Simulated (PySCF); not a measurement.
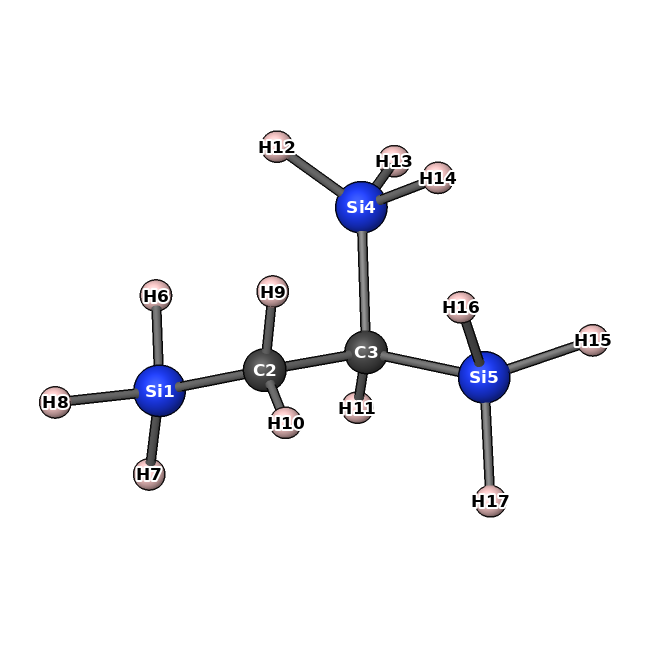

The questions are on isotropic NMR shieldings of the Si atoms. Geometry: a frame of a GFN2-xTB molecular-dynamics simulation, not a minimum. Level of theory: GIAO PBE0/pcSseg-1 NMR shielding, non-relativistic, gas phase (PySCF 2.14.0).

List the isotropic NMR shieldings of the Si atoms.

| atom | σ (ppm) |
| --- | --- |
| Si1 | 432.2 |
| Si4 | 419.0 |
| Si5 | 394.9 |

The PBE0/pcSseg-1 NMR shielding run behind this (17 atoms in its input) needed 18 s (wall time) on one thread of Arm Neoverse V1, with a peak memory of 0.78 GiB. The host was shared with other jobs.
